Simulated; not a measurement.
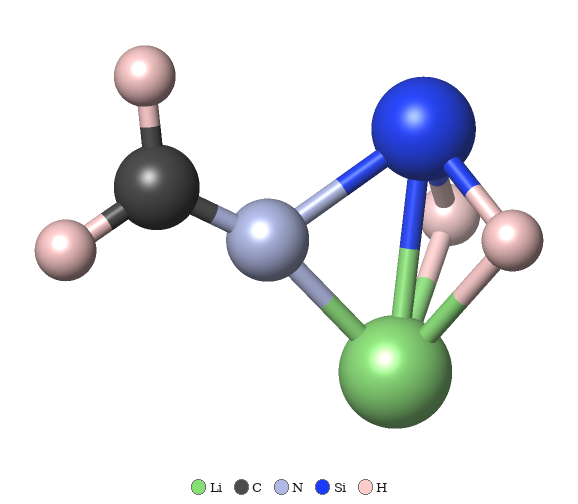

The picture shows a molecular structure as a ball-and-stick model.

Computed geometry: PBE0-D4/def2-TZVP optimisation. No frequency run is at hand to confirm it as a minimum.

**Give the formula.**

CH₄LiNSi, 8 atoms: 1 carbon, 4 hydrogen, 1 lithium, 1 nitrogen and 1 silicon.

**What is the point group of this geometry?**

Cs.

**How many sets of symmetry-equivalent atoms are there?**

7: 1 Li, 1 C, 1 N, 1 Si, 1 H, 2 H, 1 H.

The parts below concern this one geometry. Atoms keep their numbers from picture to picture.

**Charges**

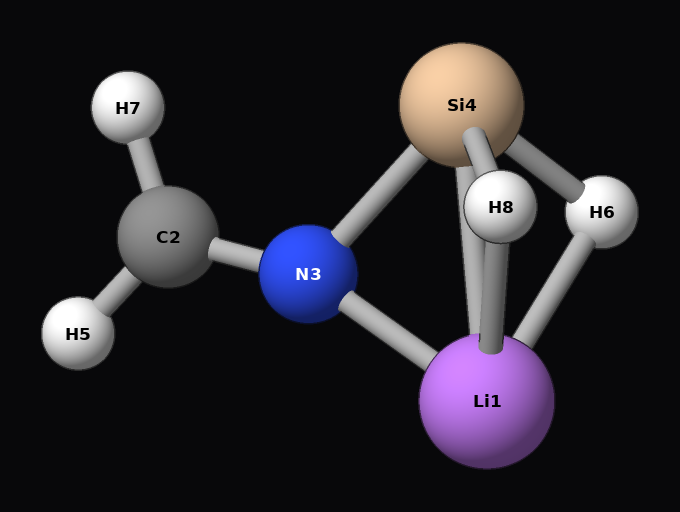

The questions are on Mulliken charges. No frequency run is at hand to confirm it as a minimum. Properties computed with RKS PBE0-D4/def2-TZVP.

**Which atom carries the highest charge (most positive or least negative)?**

Li1 (0.70 e).

**And the lowest?**

N3 (−0.44 e).

Give the Mulliken charges atom by atom.

| atom | value (e) |
| --- | --- |
| Li1 | 0.70 |
| C2 | −0.10 |
| N3 | −0.44 |
| Si4 | −0.20 |
| H5 | 0.11 |
| H6 | −0.10 |
| H7 | 0.11 |
| H8 | −0.10 |

**Dipole moment**

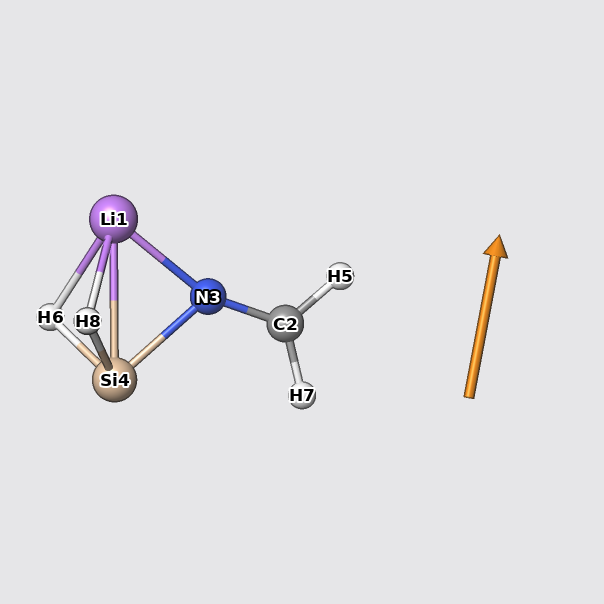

The arrow beside the molecule shows the direction of the dipole moment, from the negative to the positive end (its length means nothing). No frequency run is at hand to confirm it as a minimum. Method: RKS PBE0-D4/def2-TZVP.

**How large is the dipole moment?**

5.19 D; it points from the side of Si4 to the side of Li1 (the outermost atoms at the two ends).

**Electronic properties**

No frequency run is at hand to confirm it as a minimum. Level of theory: RKS r2SCAN-D4/def2-TZVPP.

**Give the dispersion correction at this level.**

−3.4 kJ/mol.

Mulliken values depend strongly on the basis set and can even reverse the polarity of a bond.

Wall-clock times with 8 atoms in the input: r2SCAN-D4/def2-TZVPP, 4.2 s; PBE0-D4/def2-TZVP, 70 s. They ran on 2 threads of Arm Neoverse V1. Launch command: `dft run in.yaml --threads 2 --pin off --events-out ev --progress --plain --max-ram 4352MiB`. The times give a sense of scale, and aren't a controlled comparison. The hosts were shared, so the times are rough. The program was a development build.
